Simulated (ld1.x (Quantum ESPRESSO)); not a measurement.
# Cd: generating and testing an RRKJ potential

Do these settings give a usable potential? It is generated, then checked for transferability, scattering, ghosts and hardness.

The numbers are computed with ld1.x (Quantum ESPRESSO) 7.5 (PBE, scalar-relativistic, spin-unpolarised reference atom).

### 1 Settings

Typed settings, in words:

| Quantity | Value |
| --- | --- |
| element | cadmium (Cd, Z = 48) |
| type | norm-conserving RRKJ (Kleinman–Bylander form) |
| frozen core | [Kr] |
| valence charge | 12 |
| reference configuration | 4d10 5s2 5p0 |
| partial waves | 5p (bound, empty): rc 2.85 bohr; 4d (bound): rc 1.00 bohr; 5s (bound): rc 2.25 bohr |
| local potential | the s channel |
| core correction | a·sin(br)/r model core inside 0.50 bohr |

The nodes and maxima of the atom's own shells, from an earlier all-electron run, set the scale for the radii.

All-electron outer shells of the reference configuration (PBE, scalar-relativistic, ld1.x):

```json
{"shell": "4s", "level (eV)": "-105.92", "outermost node (bohr)": "0.43", "outermost maximum (bohr)": "0.79"}
{"shell": "4p", "level (eV)": "-66.97", "outermost node (bohr)": "0.43", "outermost maximum (bohr)": "0.84"}
{"shell": "4d", "level (eV)": "-11.73", "outermost node (bohr)": "0.42", "outermost maximum (bohr)": "0.98"}
{"shell": "5s", "level (eV)": "-5.66", "outermost node (bohr)": "1.07", "outermost maximum (bohr)": "2.35"}
{"shell": "5p", "level (eV)": "-1.18", "outermost node (bohr)": "1.20", "outermost maximum (bohr)": "3.33"}
```

### 2 The generation run

Cd.in

```
 &input
   title='Cd', zed=48., rel=1, dft='PBE', iswitch=3,
   config='[Kr] 4d10 5s2 5p0',
   nld=3, rlderiv=3.10, eminld=-3.0, emaxld=5.0, deld=0.02
 /
 &inputp
   pseudotype=2, tm=.false., lloc=0,
   nlcc=.true., rcore=0.50,
   file_pseudopw='Cd.UPF', file_wfcaegen='ae.wfc', file_wfcncgen='nc.wfc', file_beta='beta', file_chi='chi'
 /
3
5P  2  1   0.00   0.00  2.85  2.85  0.0
4D  3  2  10.00   0.00  1.00  1.00  0.0
5S  1  0   2.00   0.00  2.25  2.25  0.0
 &test
   configts(1)='4d10 5s2 5p0'
 /
```

Command:

```console
$ ld1.x < Cd.in > Cd.out
```

What the program wrote to Cd.out (without the banner and most projector matrices):

```text
     Program LD1 v.7.5
     --------------------------- All-electron run ----------------------------

     Cd
     scalar relativistic calculation

     atomic number is 48.00
     dft =PBE   lsd =0 sic =0 latt =0  beta=0.20 tr2=1.0E-14
     Exchange-correlation= PBE
                           (   1   4   3   4   0   0   0)
     mesh =1239 r(mesh) =  99.86297 a.u. xmin = -7.00 dx = 0.01250
     1 Ry =  13.60569312 eV, c = 137.03599908

     n l     nl                  e(Ry)          e(Ha)          e(eV)
     1 0     1S 1( 2.00)     -1949.6083      -974.8042    -26525.7728
     2 0     2S 1( 2.00)      -289.4416      -144.7208     -3938.0529
     2 1     2P 1( 6.00)      -259.7080      -129.8540     -3533.5072
     3 0     3S 1( 2.00)       -53.9458       -26.9729      -733.9697
     3 1     3P 1( 6.00)       -44.1926       -22.0963      -601.2706
     4 0     4S 1( 2.00)        -7.7848        -3.8924      -105.9175
     4 1     4P 1( 6.00)        -4.9220        -2.4610       -66.9671
     3 2     3D 1(10.00)       -28.9318       -14.4659      -393.6377
     4 2     4D 1(10.00)        -0.8624        -0.4312       -11.7329
     5 0     5S 1( 2.00)        -0.4159        -0.2080        -5.6592
     5 1     5P 1( 0.00)        -0.0870        -0.0435        -1.1835

     final scf error:  7.0E-15 reached in  26 iterations

     Etot =  -11189.313619 Ry,   -5594.656809 Ha, -152238.367353 eV

     Ekin =   11643.488319 Ry,    5821.744159 Ha,  158417.728944 eV
     Encl =  -27054.241347 Ry,  -13527.120673 Ha, -368091.705440 eV
     Eh   =    4530.042769 Ry,    2265.021385 Ha,   61634.371750 eV
     Exc  =    -308.603360 Ry,    -154.301680 Ha,   -4198.762607 eV

     normalization and overlap integrals

     s(1S/1S) =  1.000000  <r> =   0.0304  <r2> =    0.0012  r(max) =   0.0196
     s(2S/2S) =  1.000000  <r> =   0.1317  <r2> =    0.0204  r(max) =   0.1112
     s(2P/2P) =  1.000000  <r> =   0.1149  <r2> =    0.0161  r(max) =   0.0888
     s(3S/3S) =  1.000000  <r> =   0.3583  <r2> =    0.1468  r(max) =   0.3259
     s(3P/3P) =  1.000000  <r> =   0.3571  <r2> =    0.1480  r(max) =   0.3178
     s(4S/4S) =  1.000000  <r> =   0.8791  <r2> =    0.8757  r(max) =   0.7916
     s(4P/4P) =  1.000000  <r> =   0.9602  <r2> =    1.0567  r(max) =   0.8427
     s(3D/3D) =  1.000000  <r> =   0.3347  <r2> =    0.1333  r(max) =   0.2668
     s(4D/4D) =  1.000000  <r> =   1.2895  <r2> =    2.0329  r(max) =   0.9790
     s(5S/5S) =  1.000000  <r> =   2.8995  <r2> =    9.7602  r(max) =   2.3486
     s(5P/5P) =  1.000000  <r> =   4.5624  <r2> =   25.1869  r(max) =   3.3328

     ------------------------ End of All-electron run ------------------------

     --------------------- Generating NC pseudopotential ---------------------

      Generating local pot.: lloc=0, matching radius rcloc =   2.2500

      Computing core charge for nlcc:

       r > 0.50 : true rho core
       r < 0.50 : rho core = a sin(br)/r    a=  78.53  b=   5.05

      Integrated core pseudo-charge :  17.91

      Wfc   5P  rcut= 2.869  Estimated cut-off energy=       20.91 Ry
      This function has    0 nodes for 0 < r <    2.869

      Wfc   4D  rcut= 1.004  Estimated cut-off energy=      228.12 Ry
      This function has    0 nodes for 0 < r <    1.004

     ------------------- End of pseudopotential generation -------------------

     [... the all-electron block is printed once more ...]


     Computing logarithmic derivative in   3.11139
     Computing logarithmic derivative in   3.11139
     Computing the partial wave expansion
       no projector for channel:   0
     R is outside the sphere for l=    1 j= 0.00
     R is outside the sphere for l=    2 j= 0.00

     ---------------------- Testing the pseudopotential ----------------------

     Cd
     scalar relativistic calculation

     atomic number is 48.00   valence charge is 12.00
     dft =PBE   lsd =0 sic =0 latt =0  beta=0.20 tr2=1.0E-14
     mesh =1239 r(mesh) =  99.86297 xmin = -7.00 dx = 0.01250

     n l     nl             e AE (Ry)        e PS (Ry)    De AE-PS (Ry)
     3 2     4D   1(10.00)       -0.86235       -0.86235        0.00000
     1 0     5S   1( 2.00)       -0.41595       -0.41595        0.00000
     2 1     5P   1( 0.00)       -0.08698       -0.08699        0.00000

     eps = 3.7E-15  iter =  9

     Etot =  -11189.313619 Ry,   -5594.656809 Ha, -152238.367353 eV
     Etotps =  -145.241237 Ry,     -72.620619 Ha,   -1976.107700 eV

     Ekin =      77.925436 Ry,      38.962718 Ha,    1060.229564 eV
     Encl =    -143.505507 Ry,     -71.752753 Ha,   -1952.491889 eV
     Ehrt =      87.029145 Ry,      43.514573 Ha,    1184.091841 eV
     Ecxc =     -70.080142 Ry,     -35.040071 Ha,    -953.488908 eV
     (Ecc =     -50.930066 Ry,     -25.465033 Ha,    -692.938844 eV)
     Epseu=     -96.610169 Ry,     -48.305084 Ha,   -1314.448308 eV

     ---------------------- End of pseudopotential test ----------------------
```

Wall time 1.6 s (1 thread of Neoverse-V1, shared host). This counts the later configuration tests of the new file too.

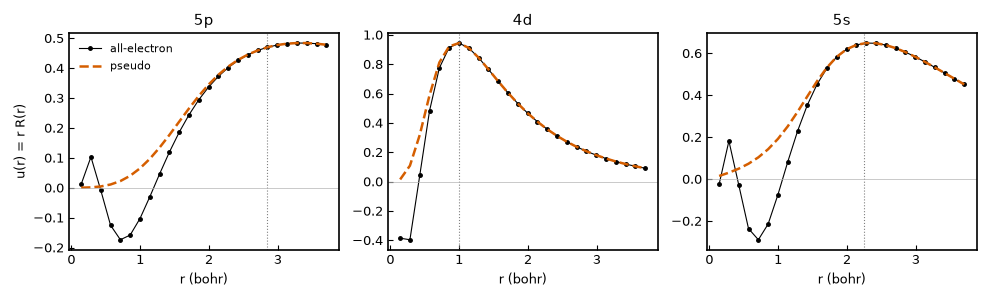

Bound waves of the atom and their pseudo partners (5p, 4d, 5s), with the matching radii dotted. The curves join 26 sampled radii, too few to resolve the innermost nodes.

### 3 Transferability test

Cd.test.in

```
 &input
   title='Cd', zed=48., rel=1, dft='PBE', iswitch=2,
   config='[Kr] 4d10 5s2 5p0'
 /
 &test
   file_pseudo='Cd.UPF', nconf=8,
   configts(1)='4d10 5s2 5p0',
   configts(2)='4d10 5s1 5p0',
   configts(3)='4d10 5s0 5p0',
   configts(4)='4d9 5s0 5p0',
   configts(5)='4d9 5s2 5p0',
   configts(6)='4d10 5s0 5p2',
   configts(7)='4d10 5s1 5p1',
   configts(8)='4d10 5s0 5p1'
 /
```

Command:

```console
$ ld1.x < Cd.test.in > Cd.test.out
```

Cd.test.out, the pseudopotential blocks:

```text
     ---------------------- Testing the pseudopotential ----------------------

     Cd
     scalar relativistic calculation

     atomic number is 48.00   valence charge is 12.00
     dft =PBE   lsd =0 sic =0 latt =0  beta=0.20 tr2=1.0E-14
     mesh =1239 r(mesh) =  99.86297 xmin = -7.00 dx = 0.01250

     n l     nl             e AE (Ry)        e PS (Ry)    De AE-PS (Ry)
     3 2     4D   1(10.00)       -0.86235       -0.86235        0.00000
     1 0     5S   1( 2.00)       -0.41595       -0.41595        0.00000
     2 1     5P   1( 0.00)       -0.08698       -0.08699        0.00000

     eps = 2.4E-15  iter = 16

     Etot =  -11189.313619 Ry,   -5594.656809 Ha, -152238.367353 eV
     Etotps =  -145.241236 Ry,     -72.620618 Ha,   -1976.107689 eV

     Ekin =      77.925437 Ry,      38.962718 Ha,    1060.229578 eV
     Encl =    -143.505507 Ry,     -71.752753 Ha,   -1952.491884 eV
     Ehrt =      87.029145 Ry,      43.514572 Ha,    1184.091838 eV
     Ecxc =     -70.080142 Ry,     -35.040071 Ha,    -953.488908 eV
     (Ecc =     -50.930066 Ry,     -25.465033 Ha,    -692.938844 eV)
     Epseu=     -96.610169 Ry,     -48.305085 Ha,   -1314.448314 eV

     ---------------------- End of pseudopotential test ----------------------

     ---------------------- Testing the pseudopotential ----------------------

     Cd
     [...]
     n l     nl             e AE (Ry)        e PS (Ry)    De AE-PS (Ry)
     3 2     4D   1(10.00)       -1.50745       -1.50478       -0.00268
     1 0     5S   1( 1.00)       -0.95974       -0.96093        0.00120
     2 1     5P   1( 0.00)       -0.54202       -0.54266        0.00064

     eps = 3.1E-16  iter = 15

     Etot =  -11188.632128 Ry,   -5594.316064 Ha, -152229.095197 eV
     Etotps =  -144.559151 Ry,     -72.279576 Ha,   -1966.827452 eV
     dEtot_ae =       0.681491 Ry
     dEtot_ps =       0.682085 Ry,   Delta E=      -0.000594 Ry

     [...]
     ---------------------- End of pseudopotential test ----------------------

     ---------------------- Testing the pseudopotential ----------------------

     Cd
     [...]
     n l     nl             e AE (Ry)        e PS (Ry)    De AE-PS (Ry)
     3 2     4D   1(10.00)       -2.23756       -2.23364       -0.00391
     1 0     5S   1( 0.00)       -1.56658       -1.57103        0.00445
     2 1     5P   1( 0.00)       -1.07267       -1.07559        0.00292

     eps = 6.9E-16  iter = 12

     Etot =  -11187.373385 Ry,   -5593.686692 Ha, -152211.969123 eV
     Etotps =  -143.297596 Ry,     -71.648798 Ha,   -1949.663111 eV
     dEtot_ae =       1.940234 Ry
     dEtot_ps =       1.943641 Ry,   Delta E=      -0.003407 Ry

     [...]
     ---------------------- End of pseudopotential test ----------------------

     ---------------------- Testing the pseudopotential ----------------------

     Cd
     [...]
     n l     nl             e AE (Ry)        e PS (Ry)    De AE-PS (Ry)
     3 2     4D   1( 9.00)       -3.36791       -3.40095        0.03304  !
     1 0     5S   1( 0.00)       -2.37125       -2.37920        0.00796  !
     2 1     5P   1( 0.00)       -1.77919       -1.77703       -0.00215

     eps = 1.7E-15  iter = 10

     Etot =  -11184.579779 Ry,   -5592.289889 Ha, -152173.960183 eV
     Etotps =  -140.490424 Ry,     -70.245212 Ha,   -1911.469601 eV
     dEtot_ae =       4.733840 Ry
     dEtot_ps =       4.750812 Ry,   Delta E=      -0.016972 Ry

     [...]
     ---------------------- End of pseudopotential test ----------------------

     ---------------------- Testing the pseudopotential ----------------------

     Cd
     [...]
     n l     nl             e AE (Ry)        e PS (Ry)    De AE-PS (Ry)
     3 2     4D   1( 9.00)       -1.80616       -1.83454        0.02838  !
     1 0     5S   1( 2.00)       -1.07221       -1.06990       -0.00230
     2 1     5P   1( 0.00)       -0.61331       -0.60796       -0.00535  !

     eps = 5.6E-15  iter = 21

     Etot =  -11187.992505 Ry,   -5593.996252 Ha, -152220.392685 eV
     Etotps =  -143.906743 Ry,     -71.953372 Ha,   -1957.950989 eV
     dEtot_ae =       1.321114 Ry
     dEtot_ps =       1.334493 Ry,   Delta E=      -0.013379 Ry

     [...]
     ---------------------- End of pseudopotential test ----------------------

     ---------------------- Testing the pseudopotential ----------------------

     Cd
     [...]
     n l     nl             e AE (Ry)        e PS (Ry)    De AE-PS (Ry)
     3 2     4D   1(10.00)       -1.12300       -1.12519        0.00220
     1 0     5S   1( 0.00)       -0.58278       -0.58414        0.00136
     2 1     5P   1( 2.00)       -0.20444       -0.20443       -0.00001

     eps = 3.1E-15  iter = 19

     Etot =  -11188.602876 Ry,   -5594.301438 Ha, -152228.697212 eV
     Etotps =  -144.529176 Ry,     -72.264588 Ha,   -1966.419611 eV
     dEtot_ae =       0.710742 Ry
     dEtot_ps =       0.712061 Ry,   Delta E=      -0.001318 Ry

     [...]
     ---------------------- End of pseudopotential test ----------------------

     ---------------------- Testing the pseudopotential ----------------------

     Cd
     [...]
     n l     nl             e AE (Ry)        e PS (Ry)    De AE-PS (Ry)
     3 2     4D   1(10.00)       -1.00419       -1.00463        0.00043
     1 0     5S   1( 1.00)       -0.50918       -0.50972        0.00053
     2 1     5P   1( 1.00)       -0.15257       -0.15253       -0.00004

     eps = 4.1E-15  iter = 21

     Etot =  -11188.970706 Ry,   -5594.485353 Ha, -152233.701793 eV
     Etotps =  -144.898005 Ry,     -72.449003 Ha,   -1971.437791 eV
     dEtot_ae =       0.342912 Ry
     dEtot_ps =       0.343231 Ry,   Delta E=      -0.000319 Ry

     [...]
     ---------------------- End of pseudopotential test ----------------------

     ---------------------- Testing the pseudopotential ----------------------

     Cd
     [...]
     n l     nl             e AE (Ry)        e PS (Ry)    De AE-PS (Ry)
     3 2     4D   1(10.00)       -1.62258       -1.62250       -0.00008
     1 0     5S   1( 0.00)       -1.03381       -1.03596        0.00215
     2 1     5P   1( 1.00)       -0.60173       -0.60241        0.00068

     eps = 2.3E-15  iter = 21

     Etot =  -11188.207411 Ry,   -5594.103706 Ha, -152223.316637 eV
     Etotps =  -144.133394 Ry,     -72.066697 Ha,   -1961.034723 eV
     dEtot_ae =       1.106207 Ry
     dEtot_ps =       1.107843 Ry,   Delta E=      -0.001635 Ry

     [...]
     ---------------------- End of pseudopotential test ----------------------
```

Energies count from the reference configuration 4d10 5s2 5p0; the error is all-electron less pseudo.

| valence configuration | charge | ΔE all-electron (eV) | error AE − PS (meV) |
| --- | --- | --- | --- |
| 4d10 5s1 5p0 | +1 | 9.272 | -8.1 |
| 4d10 5s0 5p0 | +2 | 26.398 | -46 |
| 4d9 5s0 5p0 | +3 | 64.407 | -231 |
| 4d9 5s2 5p0 | +1 | 17.975 | -182 |
| 4d10 5s0 5p2 | 0 | 9.670 | -18 |
| 4d10 5s1 5p1 | 0 | 4.666 | -4.3 |
| 4d10 5s0 5p1 | +1 | 15.051 | -22 |

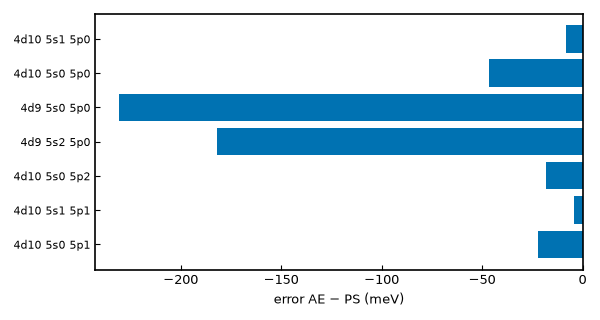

Error of the potential in each test configuration.

### 4 Does it scatter like the atom?

Taken from the files of the generation run. The phase is arctan(r·u′/u) with u = r·R, unwrapped, with energies in Ry. A pole is an energy at which the radial function vanishes at the test radius. The pseudo phase is shifted by a multiple of π to meet the all-electron one at the reference energy. Levels narrower than the energy grid can be missing from the poles. The last column is the largest difference on the grid between −1 and +1 Ry.

```tsv
channel	radius (bohr)	reference (Ry)	poles AE	poles PS	window around the reference with phases within 0.05 rad (Ry)	largest difference near zero (rad)
s	3.11	-0.42	0.47	0.46	below 2.0	0.005
p	3.11	-0.09	1.41	1.38	below 3.0	0.003
d	3.11	-0.86	-0.81, 3.16	-0.81, 3.70	below 0.6	0.123
```

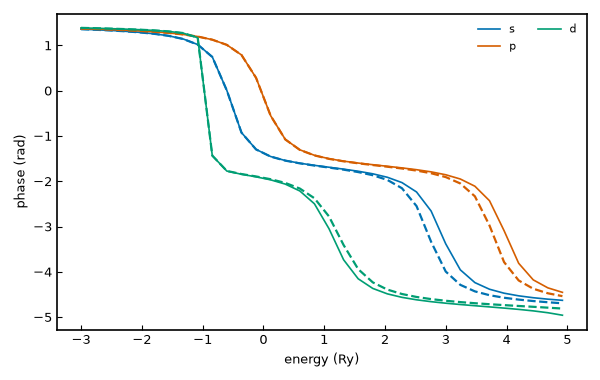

Phases by channel: all-electron solid, pseudo dashed.

### 5 Cutoff and ghost test in a Bessel basis

This step uses the generator's waves and projectors in a separate script. Basis: spherical Bessel functions vanishing at 20 bohr, q² up to the cutoff; potential fixed at the reference.

All-electron valence levels (Ry): 5p -0.0870, 4d -0.8623, 5s -0.4159. The lowest levels of each channel (Ry) by cutoff; the last column sums, over occupied levels, occupation times the distance from the level at 400 Ry. A positive value at high cutoff is not a bound level.

| cutoff (Ry) | p #1 | d #1 | s #1 | f #1 | Σ f·Δε (mRy) |
| --- | --- | --- | --- | --- | --- |
| 8 | -0.0831 | 0.0602 | -0.4111 | 0.1127 | 9236.3 |
| 15 | -0.0869 | 0.0592 | -0.4128 | 0.1127 | 9222.6 |
| 25 | -0.0870 | -0.0635 | -0.4157 | 0.1127 | 7989.7 |
| 40 | -0.0870 | -0.6953 | -0.4159 | 0.1127 | 1672.2 |
| 55 | -0.0870 | -0.8354 | -0.4159 | 0.1127 | 270.6 |
| 80 | -0.0870 | -0.8555 | -0.4159 | 0.1127 | 69.3 |
| 110 | -0.0870 | -0.8571 | -0.4159 | 0.1127 | 53.7 |
| 160 | -0.0870 | -0.8619 | -0.4159 | 0.1127 | 6.2 |
| 230 | -0.0870 | -0.8624 | -0.4159 | 0.1127 | 1.1 |
| 260 | -0.0870 | -0.8624 | -0.4159 | 0.1127 | 0.6 |
| 350 | -0.0870 | -0.8625 | -0.4159 | 0.1127 | 0.1 |
| 400 | -0.0870 | -0.8625 | -0.4159 | 0.1127 | 0.0 |

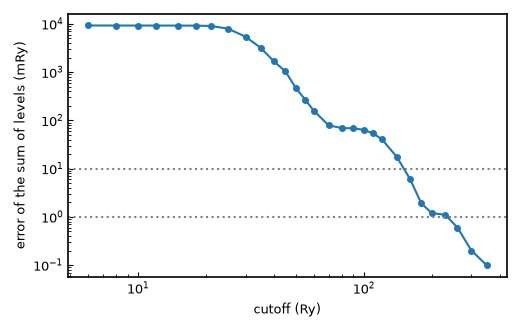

Occupation-weighted error of the valence levels against the cutoff; the dotted lines mark 10 and 1 mRy.

The sum stays within 10 mRy from 160 Ry and within 1 mRy from 260 Ry. The sum leaves out empty levels, which can need more. Ghost test: no level below the all-electron spectrum of its channel (p, d, s, f tested).

### 6 What came out

| quantity | value |
| --- | --- |
| cutoffs for 10 and 1 mRy, occupied levels | 160 Ry and 260 Ry |
| bound ghosts | none found |
| largest test error (AE − PS) | -231 meV, for 4d9 5s0 5p0 |
| largest phase difference near zero energy, channels read | 0.123 rad |

**Reading.** The worst unpolarised test, 4d9 5s0 5p0, is off by 231 meV on 64.4 eV; by total energies transferability rates as poor. That test lies far up in energy; among those under 40 eV, nearer to bonding, the largest error is 182 meV. The potential is very hard: the looser tolerance needs 160 Ry. The slowest occupied level is 4d: taken alone it needs 160 Ry to come within 1 mRy, against 21 Ry for 5s. The Bessel-basis test finds no level below the valence levels. Near zero energy the largest phase difference among the channels read is 0.12 rad, in the d channel. All of this concerns the isolated atom, not yet a solid.
